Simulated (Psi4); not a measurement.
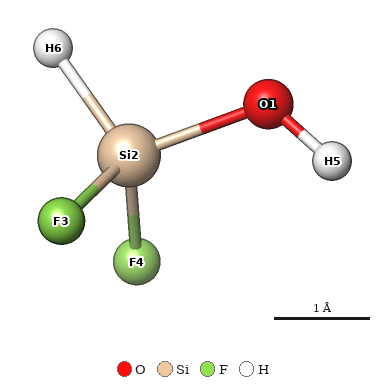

**Figure 1.** The input geometry (ball-and-stick view, seen at a tilt; atoms are numbered from 1 in the order of the input).

## Run report: SiH₂OF₂, single-point calculation

System: SiH₂OF₂, SMILES O[SiH](F)F.
Method: PBE0/def2-TZVP, RKS (Psi4 1.11).

The geometry comes from this level: PBE0-D4/def2-TZVP.

## Input (calc.py)
```python
import psi4

psi4.set_memory('1600 MB')
psi4.set_num_threads(1)
psi4.set_output_file('psi4.out', False)

mol = psi4.geometry("""
O      0.027700     1.137900    -0.556400
Si     0.121400    -0.236200     0.285200
F      0.731800    -1.405100    -0.592400
F     -1.315500    -0.739700     0.722100
H     -0.477400     1.183000    -1.369500
H      0.954100    -0.003800     1.464900
units angstrom
symmetry c1
""")

options = {'basis': 'def2-TZVP', 'scf_type': 'df', 'level_shift': 0.5}
psi4.set_options(options)

e_tot, wfn = psi4.energy('pbe0', molecule=mol, return_wfn=True)
print(f'total energy {e_tot:.8f} hartree = {e_tot * 27.211386:.5f} eV')
```

Hardware: 1 thread of Intel Xeon @ 2.90GHz (Ice Lake), 64 GiB of memory available, shared host.

Launched with:
```bash
python calc.py
```

## What the program printed
```
Psi4 1.11 release

   => Loading Basis Set <=

    Name: DEF2-TZVP
    Role: ORBITAL
    Keyword: BASIS

         ---------------------------------------------------------
                                   SCF
                              RKS Reference
                        1 Threads,   1525 MiB Core
         ---------------------------------------------------------

  ==> Geometry <==

    Molecular point group: c1
    Full point group: C1

    Geometry (in Angstrom), charge = 0, multiplicity = 1:

       Center              X                  Y                   Z               Mass
    ------------   -----------------  -----------------  -----------------  -----------------
         O            0.108304111898     1.470901350789    -0.575923749077    15.994914619570
         SI           0.202004111898     0.096801350789     0.265676250923    27.976926534650
         F            0.812404111898    -1.072098649211    -0.611923749077    18.998403162730
         F           -1.234895888102    -0.406698649211     0.702576250923    18.998403162730
         H           -0.396795888102     1.516001350789    -1.389023749077     1.007825032230
         H            1.034704111898     0.329201350789     1.445376250923     1.007825032230

  Running in c1 symmetry.

  Rotational constants: A =      0.23987  B =      0.22862  C =      0.13559 [cm^-1]
  Rotational constants: A =   7191.16528  B =   6853.78269  C =   4064.84234 [MHz]
  Nuclear repulsion =  188.413949648360358

  Charge       = 0
  Multiplicity = 1
  Electrons    = 42
  Nalpha       = 21
  Nbeta        = 21

  ==> Algorithm <==

  SCF Algorithm Type is DF.
  DIIS enabled.
  MOM disabled.
  Fractional occupation disabled.
  Guess Type is SAD.
  Energy threshold   = 1.00e-06
  Density threshold  = 1.00e-06
  Integral threshold = 1.00e-12

  ==> Primary Basis <==

  Basis Set: DEF2-TZVP
    Blend: DEF2-TZVP
    Number of shells: 54
    Number of basis functions: 142
    Number of Cartesian functions: 162
    Spherical Harmonics?: true
    Max angular momentum: 3

  ==> DFT Potential <==

   => LibXC <=

    Version 7.1.2

   => Composite Functional: PBE0 <=

    PBE0 Hyb-GGA Exchange-Correlation Functional

    Deriv               =              1
    GGA                 =           TRUE
    Meta                =          FALSE

    Exchange Hybrid     =           TRUE
    MP2 Hybrid          =          FALSE

   => Exchange Functionals <=

    0.7500   Perdew, Burke & Ernzerhof

   => Exact (HF) Exchange <=

    0.2500               HF

   => Correlation Functionals <=

    1.0000   Perdew, Burke & Ernzerhof

   => LibXC Density Thresholds  <==

    XC_HYB_GGA_XC_PBEH:  1.00E-15

   => Molecular Quadrature <=

    Radial Scheme          =       TREUTLER
    Pruning Scheme         =           NONE
    Nuclear Scheme         =       TREUTLER

    Blocking Scheme        =         OCTREE
    BS radius alpha        =              1
    Pruning alpha          =              1
    Radial Points          =             75
    Spherical Points       =            302
    Total Points           =         130868
    Total Blocks           =           1051
    Max Points             =            256
    Max Functions          =            138
    Weights Tolerance      =       1.00E-15

   => Loading Basis Set <=

    Name: (DEF2-TZVP AUX)
    Role: JKFIT
    Keyword: DF_BASIS_SCF

  ==> Integral Setup <==

  DFHelper Memory: AOs need 0.063 GiB; user supplied 0.734 GiB.
  SCF_SUBTYPE=INCORE selected. In-core MEM_DF algorithm will be used.
  Using in-core AOs.

  ==> MemDFJK: Density-Fitted J/K Matrices <==

    J tasked:                   Yes
    K tasked:                   Yes
    wK tasked:                   No
    Memory [MiB]:               751
    Algorithm:                 Core
    Schwarz Cutoff:           1E-12
    Mask sparsity (%):       2.4499
    Fitting Condition:        1E-10

   => Auxiliary Basis Set <=

  Basis Set: (DEF2-TZVP AUX)
    Blend: DEF2-UNIVERSAL-JKFIT
    Number of shells: 125
    Number of basis functions: 395
    Number of Cartesian functions: 474
    Spherical Harmonics?: true
    Max angular momentum: 4

  Cached 100.0% of DFT collocation blocks in 0.383 [GiB].

  Minimum eigenvalue in the overlap matrix is 3.0038900630E-03.
  Reciprocal condition number of the overlap matrix is 5.5372823907E-04.
    Using symmetric orthogonalization.

  ==> Pre-Iterations <==

  SCF Guess: Superposition of Atomic Densities via on-the-fly atomic UHF (no occupation information).

   -------------------------
    Irrep   Nso     Nmo
   -------------------------
     A        142     142
   -------------------------
    Total     142     142
   -------------------------

  ==> Iterations <==

                           Total Energy        Delta E     RMS |[F,P]|

   @DF-RKS iter SAD:  -564.92971734684295   -5.64930e+02   0.00000e+00
   @DF-RKS iter   1:  -565.32913795589775   -3.99421e-01   5.82715e-03 ADIIS/DIIS
   @DF-RKS iter   2:  -565.09772383275731    2.31414e-01   8.10258e-03 ADIIS/DIIS
   @DF-RKS iter   3:  -565.53621353757421   -4.38490e-01   6.58764e-04 ADIIS/DIIS
   @DF-RKS iter   4:  -565.53854946224192   -2.33592e-03   2.82924e-04 ADIIS/DIIS
   @DF-RKS iter   5:  -565.53896177718309   -4.12315e-04   9.05391e-05 DIIS
   @DF-RKS iter   6:  -565.53901024439949   -4.84672e-05   9.41434e-06 DIIS
   @DF-RKS iter   7:  -565.53901094283628   -6.98437e-07   1.27451e-06 DIIS
   @DF-RKS iter   8:  -565.53901095597155   -1.31353e-08   1.94801e-07 DIIS
  Energy and wave function converged.

  ==> Post-Iterations <==

   Electrons on quadrature grid:
      Ntotal   =   41.9999865511 ; deviation = -1.345e-05

    Orbital Energies [Eh]
    ---------------------

    Doubly Occupied:

       1A    -66.322929     2A    -24.774697     3A    -24.774669
       4A    -19.236756     5A     -5.395272     6A     -3.731004
       7A     -3.730376     8A     -3.727951     9A     -1.245372
      10A     -1.225441    11A     -1.065059    12A     -0.621567
      13A     -0.556279    14A     -0.523307    15A     -0.500904
      16A     -0.483534    17A     -0.462694    18A     -0.447302
      19A     -0.409587    20A     -0.396925    21A     -0.380467

    Virtual:

      22A      0.021345    23A      0.054012    24A      0.057231
      25A      0.112133    26A      0.130728    27A      0.162542
      28A      0.212536    29A      0.215876    30A      0.249073
      31A      0.327574    32A      0.337742    33A      0.356926
      34A      0.399334    35A      0.403330    36A      0.457446
      37A      0.495717    38A      0.502460    39A      0.526288
      40A      0.592103    41A      0.622551    42A      0.636286
      43A      0.641804    44A      0.709270    45A      0.729530
      46A      0.735473    47A      0.745980    48A      0.931840
      49A      0.944088    50A      0.947716    51A      0.956802
      52A      0.999344    53A      1.012288    54A      1.027301
      55A      1.067811    56A      1.100482    57A      1.121978
      58A      1.193806    59A      1.246999    60A      1.251198
      61A      1.355381    62A      1.396794    63A      1.412321
      64A      1.580710    65A      1.598748    66A      1.646985
      67A      1.738057    68A      1.816065    69A      1.826623
      70A      1.878268    71A      2.009531    72A      2.079367
      73A      2.082925    74A      2.139937    75A      2.171566
      76A      2.196160    77A      2.233756    78A      2.283046
      79A      2.433689    80A      2.489925    81A      2.525779
      82A      2.548003    83A      2.558482    84A      2.616054
      85A      2.638698    86A      2.730930    87A      2.751992
      88A      2.768647    89A      2.900211    90A      3.300041
      91A      3.326895    92A      3.330634    93A      3.337004
      94A      3.408512    95A      3.683641    96A      3.747726
      97A      3.827367    98A      4.053092    99A      4.082590
     100A      5.131558   101A      5.134931   102A      5.190798
     103A      5.228716   104A      5.413549   105A      5.451822
     106A      6.168673   107A      6.232277   108A      6.288691
     109A      6.385815   110A      6.473806   111A      6.502295
     112A      6.571926   113A      6.798813   114A      6.853007
     115A      6.861763   116A      6.870518   117A      6.871208
     118A      6.873872   119A      6.889440   120A      6.890161
     121A      6.909348   122A      6.914129   123A      6.935035
     124A      6.946688   125A      6.972974   126A      7.050876
     127A      7.220943   128A      7.251169   129A      8.299669
     130A      8.324297   131A      8.334550   132A      8.395201
     133A      8.591266   134A      8.606668   135A      8.628157
     136A      8.691741   137A      8.736502   138A      8.871361
     139A     11.607456   140A     43.532151   141A     56.974098
     142A     57.017724

    Final Occupation by Irrep:
              A
    DOCC [    21 ]
    NA   [    21 ]
    NB   [    21 ]

  @DF-RKS Final Energy:  -565.53901095597155

   => Energetics <=

    Nuclear Repulsion Energy =            188.4139496483603580
    One-Electron Energy =               -1160.4577405864151842
    Two-Electron Energy =                 445.1021886828771130
    DFT Exchange-Correlation Energy =     -38.5974087007938209
    Empirical Dispersion Energy =           0.0000000000000000
    VV10 Nonlocal Energy =                  0.0000000000000000
    Total Energy =                       -565.5390109559715484

Computation Completed

Properties will be evaluated at   0.000000,   0.000000,   0.000000 [a0]

Properties computed using the SCF density matrix

 Multipole Moments:

 ------------------------------------------------------------------------------------
     Multipole            Electronic (a.u.)      Nuclear  (a.u.)        Total (a.u.)
 ------------------------------------------------------------------------------------

 L = 1.  Multiply by 2.5417464519 to convert [e a0] to [Debye]
 Dipole X            :         -1.0678901            1.0015033           -0.0663868
 Dipole Y            :         -2.7684890            3.1340290            0.3655400
 Dipole Z            :         -0.2612704           -0.0296639           -0.2909343
 Magnitude           :                                                    0.4718786

 ------------------------------------------------------------------------------------

	total time  =          5 seconds =       0.08 minutes
```

## Standard output
```
total energy -565.53901096 hartree = -15389.10033 eV
```

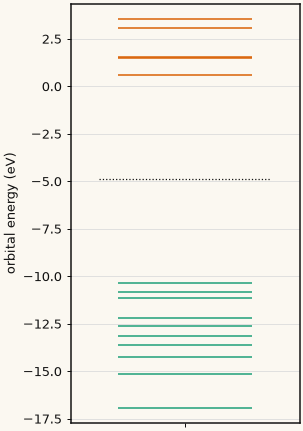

**Figure 2.** Orbital energies near the frontier; the dotted line parts filled from empty levels, and levels within 0.02 eV of each other stand side by side. Highest filled −10.35 eV, lowest empty 0.58 eV, 10.93 eV apart.

## Key numbers

| quantity | value |
| --- | --- |
| outcome | converged |
| total energy | −565.539011 hartree |
| basis functions | 142 |
| HOMO | −10.35 eV |
| LUMO | 0.58 eV |
| dipole moment | 1.20 D |
| wall time | 7.2 s |
| peak memory | 0.67 GiB |
